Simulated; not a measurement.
## Geometry relaxation, with input and output: W

W (slab, 3 atoms in the cell), computed with DFT, PBE, all-electron LAPW, scalar-relativistic, no spin polarisation.

It belongs to a series of runs on one base structure; here: atoms relaxed, LAPW. Figures and captions count atoms from 1; the log counts them from 0 in places.

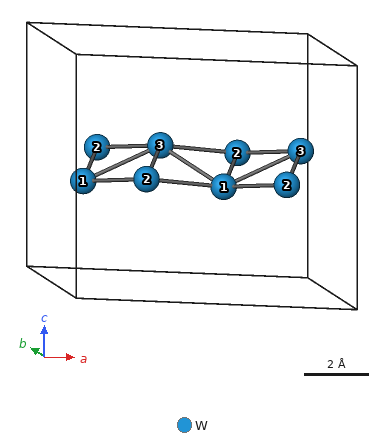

Fig. 1: The starting structure (ball-and-stick view of the 2 × 1 repeat of the cell, with the vacuum cut short, seen slightly off an axis; atoms are numbered from 1 in the order of the input). Near neighbours in the crystal (not all of them lie inside the picture): W has 6 W at 2.64 to 2.76 Å.

**Input**
```yaml
crystal:
  lattice:
    - [4.5020337158, 0.0, 0.0]
    - [-2.2510168579, 3.8988755666, 0.0]
    - [0.0, 0.0, 17.8379]
  atoms:
    - { symbol: W, position: [0.1666666667, 0.3333333333, 0.4737015133] }
    - { symbol: W, position: [0.5, 1.0, 0.4999998315] }
    - { symbol: W, position: [0.8333333333, 0.6666666667, 0.526298655] }
kpoints:
  mp_grid: { grid: [9, 9, 1] }
scf:
  occupations: { method: fermi_dirac, width: 0.08 }
hamiltonian:
  xc: pbe
  pseudopotentials: { kind: all_electron, lapw: { basis_error: 0.001 } }
output:
  forces: true
  stress: true
  eigenvalues: true
relax:
  f_tol: 0.01
  max_steps: 12
efield:
  axis: 3
  amplitude: 0
  dipole_correction: true
```

Command:
```bash
dft run input.yaml --threads 1 --pin off --max-ram 3584MiB --backend cpu --events-out ev --progress --plain --runs-dir out
```

**The program's output**
```
The last accepted step is kept in [file] (removed where the run ends without a failure and the disk answers)
LAPW: plane waves up to 9.476 Å⁻¹, error target 1.0e-3 eV per atom; small_component_spin mean_spin; W in spheres of 1.281 Å, 44 of its electrons in bands, Dirac shells [] (how accurate: hamiltonian.pseudopotentials.lapw.basis_error, Limitations)
Engine: dft, x86_64-unknown-linux-gnu
Pseudopotentials: kind: all_electron
Pseudopotential: W, LAPW, valence charge 44, lapw/all_electron/scalar/gaussian/W, Koelling and Harmon's equation, gaussian nucleus
Functional definition: PBE
  parameter kappa = 0.804
  parameter beta = 0.06672455060314922
  exchange = pbe_x(kappa = kappa, mu = beta*pi^2/3)
  correlation = pbe_c(beta = beta)
Crystal: 3 atoms, lattice volume = 313.106 Å³
Basis set: ecut = 342.1063799320253 eV, 4505 PW (Γ), exchange–correlation at level 2
Bands: 80, of which v1, the nominal top of the filled ones, is band 66 counted from 1 (65 counted from 0)
Symmetry: 6 space group operations
k-points: 12 of 81 (time reversal used)
Non-local potential: W, projectors of the file, none
Initial density: superposition of atomic densities (neutral atoms: chi_scale 0, normalization atom)
Initial wavefunctions: plane waves of lowest kinetic energy (no species holds an atomic orbital)
Functional: x = pbe(κ = 0.804, μ = 0.2195149727645171), c = pbe(β = 0.06672455060314922)
iter 1 solved again at ethr=4.95e-3 eV; its pass at ethr=1.00e-1 eV (dr2=6.53e0 eV) is discarded
SCF iter   1: F=—  HF=-1317601.226267 eV  |F-HF|=—  |Δ(HF+E_count)|=         —  Δρ=2.84e-2  dr2=6.54e0  ethr=4.95e-3  p=-0.000 e·Å  D=-2.17e-13 V/Å  ΔV_dip=0.00 eV  dr2_dipole=3.39e-12  V_vac-E_F(+/−)=6.84/6.84 eV  ⟨swp⟩=2.0  Hψ=5976  notcnv=0
efield: sawtooth ramp at fractional position 0.9500 (placed from the atoms, in the widest stretch of the axis that holds none; the zero of the levels goes with the place), width 0.1000; the density the first Hamiltonian is built on has a dipole p = 0.000 e·Å; the dipole correction subtracts the counter field D = 1.94e-12 V/Å, which shifts the + side's vacuum level by -0.00 eV against the − side's; the planar-averaged density in the ramp window peaks in size at 1.8e-7 e/Å³
preconditioner: auto → LDOS  [insulator: Δε(μ)=0.221 eV  Ē_g=24.294 eV  σ=0.080 eV  W_gap=0.52  n_scr=66 (ndim 8)  ℏωp=16.3 eV  f_vac=0.752  D(μ)=3.64/eV (n_scr^D=8)  ε∞_Penn≈1.4  β→1.0]
SCF iter   2: F=—  HF=-1317599.504520 eV  |F-HF|=—  |Δ(HF+E_count)|=    1.72e0  Δρ=2.02e-2  dr2=2.09e0  ethr=4.95e-3  p=-0.000 e·Å  D=-5.81e-7 V/Å  ΔV_dip=0.00 eV  dr2_dipole=9.47e-11  V_vac-E_F(+/−)=4.57/4.57 eV  ⟨swp⟩=3.0  Hψ=3125  notcnv=0
SCF iter   3: F=—  HF=-1317599.112468 eV  |F-HF|=—  |Δ(HF+E_count)|=   3.92e-1  Δρ=6.07e-3  dr2=2.95e-1  ethr=1.59e-3  p=0.000 e·Å  D=6.97e-7 V/Å  ΔV_dip=-0.00 eV  dr2_dipole=5.63e-12  V_vac-E_F(+/−)=5.05/5.05 eV  ⟨swp⟩=3.0  Hψ=2947  notcnv=0
iter 4 solved again at ethr=1.80e-5 eV; its pass at ethr=2.23e-4 eV (dr2=2.38e-2 eV) is discarded
SCF iter   4: F=—  HF=-1317599.052608 eV  |F-HF|=—  |Δ(HF+E_count)|=         —  Δρ=1.66e-3  dr2=2.37e-2  ethr=1.80e-5  p=-0.000 e·Å  D=-1.88e-6 V/Å  ΔV_dip=0.00 eV  dr2_dipole=7.72e-10  V_vac-E_F(+/−)=4.73/4.73 eV  ⟨swp⟩=2.0  Hψ=4913  notcnv=0
the basis was enlarged: its passes take 943.8 KiB over the memory plan, 1 of 1 planned eigensolver slots
SCF iter   5: F=—  HF=-1317599.051193 eV  |F-HF|=—  |Δ(HF+E_count)|=   1.42e-3  Δρ=4.49e-4  dr2=6.88e-4  ethr=1.80e-5  p=0.000 e·Å  D=2.63e-6 V/Å  ΔV_dip=-0.00 eV  dr2_dipole=1.27e-9  V_vac-E_F(+/−)=4.57/4.57 eV  ⟨swp⟩=3.0  Hψ=2923  notcnv=0
SCF iter   6: F=—  HF=-1317599.048074 eV  |F-HF|=—  |Δ(HF+E_count)|=   3.12e-3  Δρ=1.86e-4  dr2=1.16e-4  ethr=5.21e-7  p=-0.000 e·Å  D=-2.73e-7 V/Å  ΔV_dip=0.00 eV  dr2_dipole=1.91e-10  V_vac-E_F(+/−)=4.55/4.55 eV  ⟨swp⟩=3.0  Hψ=2945  notcnv=0
SCF iter   7: F=—  HF=-1317599.048215 eV  |F-HF|=—  |Δ(HF+E_count)|=   1.41e-4  Δρ=4.30e-5  dr2=7.45e-6  ethr=8.78e-8  p=0.000 e·Å  D=2.26e-6 V/Å  ΔV_dip=-0.00 eV  dr2_dipole=1.09e-9  V_vac-E_F(+/−)=4.55/4.55 eV  ⟨swp⟩=3.0  Hψ=2946  notcnv=0
iter 8 did not close the SCF: its close was put off until two iterations running show no level that it waits for move by more than its bar (scf_convergence_deferred on its scf_iter line)
SCF iter   8: F=-1317599.048224 eV  HF=-1317599.048225 eV  |F-HF|=8.88e-7  |Δ(HF+E_count)|=   9.61e-6  Δρ=1.60e-5  dr2=1.46e-6  ethr=5.65e-9  p=-0.000 e·Å  D=-2.63e-6 V/Å  ΔV_dip=0.00 eV  dr2_dipole=3.54e-9  V_vac-E_F(+/−)=4.55/4.55 eV  ⟨swp⟩=3.0  Hψ=2957  notcnv=0
iter 9 did not close the SCF: its close was put off until two iterations running show no level that it waits for move by more than its bar (scf_convergence_deferred on its scf_iter line)
SCF iter   9: F=-1317599.048225 eV  HF=-1317599.048225 eV  |F-HF|=5.98e-8  |Δ(HF+E_count)|=   5.90e-7  Δρ=4.69e-6  dr2=7.94e-8  ethr=1.10e-9  p=0.000 e·Å  D=3.86e-6 V/Å  ΔV_dip=-0.00 eV  dr2_dipole=4.06e-9  V_vac-E_F(+/−)=4.54/4.54 eV  ⟨swp⟩=3.0  Hψ=2896  notcnv=0
SCF iter  10: F=-1317599.048225 eV  HF=-1317599.048225 eV  |F-HF|=2.54e-8  |Δ(HF+E_count)|=   6.38e-8  Δρ=2.01e-6  dr2=2.88e-8  ethr=6.01e-11  p=-0.000 e·Å  D=-2.10e-6 V/Å  ΔV_dip=0.00 eV  dr2_dipole=2.46e-9  V_vac-E_F(+/−)=4.54/4.54 eV  ⟨swp⟩=3.0  Hψ=2942  notcnv=0
SCF 1 converged in 10 iterations: F = -1317599.048225 eV  dr2 = 2.88e-8
relax step   1: F+E_penalty+E_count = -1317599.04822530 eV  Δ(F+E_penalty+E_count) = +0.000e0 eV  max|allowed force component| = 3.462e-3 eV/Å  Δτ_max = 0.0000 Å  (10 SCF iters, dr2 threshold 2.50e-6 eV, accepted)
Initial density: handed on by an earlier stage of this run
Initial wavefunctions: those handed on with the density
iter 1 solved again at ethr=2.19e-11 eV; its pass at ethr=1.00e-1 eV (dr2=2.89e-8 eV) is discarded
SCF iter   1: F=—  HF=-1317599.048225 eV  |F-HF|=—  |Δ(HF+E_count)|=         —  Δρ=2.01e-6  dr2=2.89e-8  ethr=2.19e-11  p=-0.000 e·Å  D=-2.10e-6 V/Å  ΔV_dip=0.00 eV  dr2_dipole=2.46e-9  V_vac-E_F(+/−)=4.54/4.54 eV  ⟨swp⟩=2.0  Hψ=3978  notcnv=0
efield: sawtooth ramp at fractional position 0.9500 (handed on by an earlier solve), width 0.1000; the density the first Hamiltonian is built on has a dipole p = -0.000 e·Å; the dipole correction subtracts the counter field D = -2.10e-6 V/Å, which shifts the + side's vacuum level by +0.00 eV against the − side's; the planar-averaged density in the ramp window peaks in size at 6.8e-8 e/Å³
preconditioner: auto → LDOS  [insulator: Δε(μ)=0.242 eV  Ē_g=24.002 eV  σ=0.080 eV  W_gap=0.61  n_scr=66 (ndim 8)  ℏωp=16.3 eV  f_vac=0.763  D(μ)=1.77/eV (n_scr^D=4)  ε∞_Penn≈1.5  β→1.0]
SCF iter   2: F=—  HF=-1317599.048225 eV  |F-HF|=—  |Δ(HF+E_count)|=   4.66e-8  Δρ=2.84e-6  dr2=1.17e-7  ethr=2.31e-11 (applied; sched 2.19e-11)  p=0.000 e·Å  D=6.82e-6 V/Å  ΔV_dip=-0.00 eV  dr2_dipole=1.46e-8  V_vac-E_F(+/−)=4.54/4.54 eV  ⟨swp⟩=3.0  Hψ=2952  notcnv=0
SCF iter   3: F=-1317599.048225 eV  HF=-1317599.048225 eV  |F-HF|=6.98e-9  |Δ(HF+E_count)|=   1.19e-8  Δρ=6.60e-7  dr2=6.40e-9  ethr=2.20e-11 (applied; sched 2.19e-11)  p=-0.000 e·Å  D=-1.04e-6 V/Å  ΔV_dip=0.00 eV  dr2_dipole=8.58e-10  V_vac-E_F(+/−)=4.54/4.54 eV  ⟨swp⟩=2.4  Hψ=2832  notcnv=0
SCF 2 converged in 3 iterations: F = -1317599.048225 eV  dr2 = 6.40e-9
relax step   2: F+E_penalty+E_count = -1317599.04822533 eV  Δ(F+E_penalty+E_count) = -2.515e-8 eV  max|allowed force component| = 3.467e-3 eV/Å  Δτ_max = 0.0000 Å  (3 SCF iters, accepted)
```

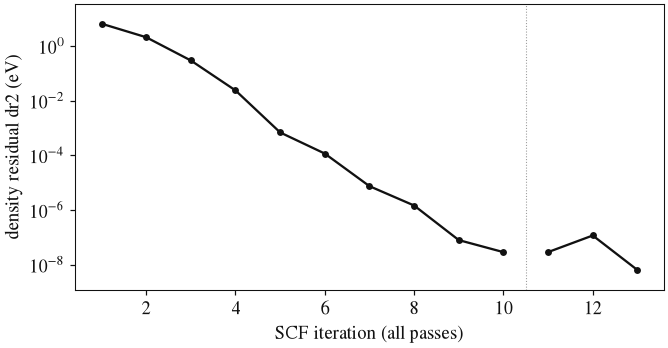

Fig. 2: Convergence of the self-consistent field: density residual dr2 against the SCF iteration. The dotted lines part the SCF passes of the relaxation: geometry steps, rejected trials and re-solves on a re-selected basis. The passes take 10 and 3 iterations.

```
SCF converged after 3 iterations
Free energy (F): -1317599.048225 eV
Harris-Foulkes:  -1317599.048225 eV  (|F-HF|=6.98e-9)
Internal energy: -1317599.002021 eV  (E = F + TS)
E sigma→0 (E₀):  -1317599.025123 eV
Entropy (-TS):   -0.046204 eV (-15.401 meV/atom)
Fermi energy:    0.591421 eV
Dipole field:    D = -0.000001 V/Å  (p = -0.000002 e·Å, saw-weighted, corrected)
Work function:   Φ+ = 4.5442 eV   Φ− = 4.5442 eV
Levels:          The Fermi level and band energies are counted from a zero that moves with the ramp; work functions are not
--- Per-component energies (eV) ---
  E_band       = -16764.983129
  E_kinetic    = 1475633.456324
  E_xc         = -26492.208311
  E_efield     = 0.000000  (sawtooth field / dipole correction)
  E_electrostatic = -2766740.250035  (all electrons and nuclei)
  E_smearing   = -0.046204  (= −TS)
  E_closure    = 0.000000  (closes the sum)
  E_atoms      = -1317572.365869  (free atoms, spherical and without spin; not in F)
  Σ components = -1317599.048225   (vs F -1317599.048225, Δ=0.00e0)
  Basis errors (estimates in eV, not in F): energy 4.7e-4 per atom: plane waves 4.2e-4 (2.5e-4 summed), levels above the bands 1.1e-39, relativity 5.3e-8, radial functions 5.0e-5, core shells 2.1e-7; eigenvalues (radial functions only) 1.6e-7; not estimated: angular momenta, meshes, grids; target (lapw.basis_error) 1.0e-3; muffin-tin radii W 1.281 Å
--- Forces (eV/Å), atoms counted from 1 ---
  atom   1  W      0.00000000     0.00000000    -0.00343132
  atom   2  W     -0.00000000    -0.00000000    -0.00004165
  atom   3  W      0.00000000    -0.00000000     0.00346427
  max |Σ_I F_I| component: 8.70e-6 eV/Å
--- Stress (GPa, compression-positive) ---
       -2.565042       0.000000       0.000000
        0.000000      -2.565042      -0.000000
        0.000000      -0.000000       0.002431
  P = ⅓ Tr σ = -1.7092 GPa (-17.092 kbar)
--- Band table (eV; the first three rows and the last of 12) ---
  k-point 0: bands = ["-417.3748", "-417.3748", "-417.2944", "-417.2944", "-417.2943", "-417.2943", "-416.8478", "-416.8062", "-416.8062", "-232.4344", "-232.4343", "-232.3897", "-232.3897", "-232.3896", "-232.3896", "-232.3345", "-232.3345", "-232.3345", "-232.3345", "-231.8998", "-231.8998", "-231.8933", "-231.8412", "-231.8412", "-73.2908", "-73.1946", "-72.7446", "-37.6645", "-37.6645", "-37.6547", "-37.6485", "-37.6485", "-37.6441", "-37.0836", "-36.5589", "-36.5589", "-27.6069", "-27.5986", "-27.5828", "-27.5828", "-27.5781", "-27.5781", "-27.5246", "-27.5246", "-27.5219", "-27.5219", "-27.4878", "-27.4866", "-27.4658", "-27.4623", "-27.0767", "-27.0655", "-27.0655", "-27.0392", "-27.0392", "-27.0000", "-26.9926", "-6.0312", "-2.2590", "-2.2590", "-1.2154", "-1.2154", "-0.5270", "-0.5168", "-0.0231", "-0.0231", "1.0784", "1.6821", "1.6821", "2.1066", "2.4453", "2.4453", "3.5566", "3.5566", "4.6846", "5.2565", "5.7028", "7.3419", "7.9119", "9.5174"]
  k-point 1: bands = ["-417.3748", "-417.3748", "-417.2944", "-417.2944", "-417.2943", "-417.2943", "-416.8478", "-416.8062", "-416.8062", "-232.4344", "-232.4343", "-232.3897", "-232.3897", "-232.3896", "-232.3896", "-232.3345", "-232.3345", "-232.3345", "-232.3345", "-231.8998", "-231.8998", "-231.8933", "-231.8412", "-231.8412", "-73.2870", "-73.1967", "-72.7464", "-37.8020", "-37.7918", "-37.6591", "-37.6364", "-37.5014", "-37.4810", "-37.0808", "-36.6067", "-36.5666", "-27.6067", "-27.5989", "-27.5829", "-27.5826", "-27.5780", "-27.5780", "-27.5249", "-27.5249", "-27.5222", "-27.5219", "-27.4868", "-27.4857", "-27.4661", "-27.4628", "-27.0767", "-27.0655", "-27.0655", "-27.0392", "-27.0392", "-27.0002", "-26.9926", "-5.8372", "-2.4106", "-2.3080", "-1.3210", "-1.1006", "-0.8776", "-0.3938", "-0.0316", "0.2726", "1.1331", "1.3642", "1.3859", "2.0202", "2.6754", "2.7244", "3.5366", "3.6474", "4.7942", "5.3898", "5.8125", "7.4727", "7.9898", "9.6690"]
  k-point 2: bands = ["-417.3748", "-417.3748", "-417.2944", "-417.2944", "-417.2943", "-417.2943", "-416.8478", "-416.8062", "-416.8062", "-232.4344", "-232.4343", "-232.3897", "-232.3897", "-232.3896", "-232.3896", "-232.3345", "-232.3345", "-232.3345", "-232.3345", "-231.8998", "-231.8998", "-231.8933", "-231.8412", "-231.8412", "-73.2767", "-73.2027", "-72.7511", "-37.9241", "-37.8599", "-37.6724", "-37.6056", "-37.3528", "-37.3306", "-37.0626", "-36.7282", "-36.5886", "-27.6062", "-27.5997", "-27.5830", "-27.5819", "-27.5776", "-27.5776", "-27.5257", "-27.5256", "-27.5229", "-27.5218", "-27.4840", "-27.4834", "-27.4672", "-27.4644", "-27.0768", "-27.0656", "-27.0655", "-27.0392", "-27.0392", "-27.0007", "-26.9928", "-5.2873", "-2.8567", "-2.3300", "-1.5497", "-1.1032", "-1.0101", "-0.5066", "0.0134", "0.4729", "0.9135", "1.2044", "1.3314", "1.7970", "2.9455", "3.2517", "3.4981", "4.0049", "5.1158", "5.7958", "6.1335", "7.7455", "7.9182", "8.3404"]
  k-point 11: bands = ["-417.3748", "-417.3748", "-417.2944", "-417.2944", "-417.2943", "-417.2943", "-416.8478", "-416.8062", "-416.8062", "-232.4344", "-232.4343", "-232.3897", "-232.3897", "-232.3896", "-232.3896", "-232.3345", "-232.3345", "-232.3345", "-232.3345", "-231.8998", "-231.8998", "-231.8933", "-231.8412", "-231.8412", "-73.2341", "-73.2340", "-72.7632", "-37.8925", "-37.8925", "-37.7125", "-37.4965", "-37.4965", "-37.2843", "-36.9332", "-36.7052", "-36.7051", "-27.6032", "-27.6032", "-27.5835", "-27.5783", "-27.5783", "-27.5770", "-27.5275", "-27.5262", "-27.5261", "-27.5208", "-27.4749", "-27.4749", "-27.4720", "-27.4720", "-27.0768", "-27.0656", "-27.0656", "-27.0391", "-27.0391", "-27.0019", "-26.9928", "-3.5563", "-3.5563", "-3.2250", "-1.8608", "-1.8608", "-0.6236", "-0.4620", "0.3382", "0.3382", "0.5146", "1.7564", "1.7565", "2.9081", "2.9829", "2.9829", "4.1235", "4.5770", "4.5770", "6.4884", "6.4884", "6.6800", "7.7809", "7.7809"]
--- Relaxed structure (2 steps of the walk, 2 accepted, 0 SCFs on fresh bases) ---
  F+E_penalty+E_count = -1317599.04822533 eV   max|allowed force component| = 3.467e-3 eV/Å
  atoms:
    - { symbol: W, position: [0.1666666666666667, 0.33333333333333337, 0.47370151330000004] }
    - { symbol: W, position: [0.5, 1.0, 0.4999998315000001] }
    - { symbol: W, position: [0.8333333333333335, 0.6666666666666667, 0.5262986550000001] }
```

**Trajectory as extended XYZ (Å, eV, eV/Å), 2 frames, from step=1 to step=2**
```
3
Lattice="4.5020 0.0000 0.0000 -2.2510 3.8989 0.0000 0.0000 0.0000 17.8379" Properties=species:S:1:pos:R:3:forces:R:3 step=1 energy=-1317599.04823
W     0.0000    1.2996    8.4498    0.0000   0.0000  -0.0034
W     0.0000    3.8989    8.9189    0.0000   0.0000  -0.0001
W     2.2510    2.5993    9.3881    0.0000   0.0000   0.0035
3
Lattice="4.5020 0.0000 0.0000 -2.2510 3.8989 0.0000 0.0000 0.0000 17.8379" Properties=species:S:1:pos:R:3:forces:R:3 step=2 energy=-1317599.04823
W     0.0000    1.2996    8.4498    0.0000   0.0000  -0.0034
W     0.0000    3.8989    8.9189    0.0000   0.0000   0.0000
W     2.2510    2.5993    9.3881    0.0000   0.0000   0.0035
```

**Results in brief**

| quantity | value |
| --- | --- |
| outcome | converged |
| electrons in bands (core shells apart) | 132 |
| free energy | −1317599.0482 eV |
| Fermi energy | 0.591 eV |
| final volume | 313.11 Å³ |
| largest force (length of the vector) at the end | 0.003 eV/Å |
| hardware | 1 thread of Intel Xeon (Granite Rapids), 64 GiB of memory available, shared host |
| wall time | 2.1 min |
| peak memory | 1.7 GiB |

Spin–orbit coupling is left out, which matters for W.
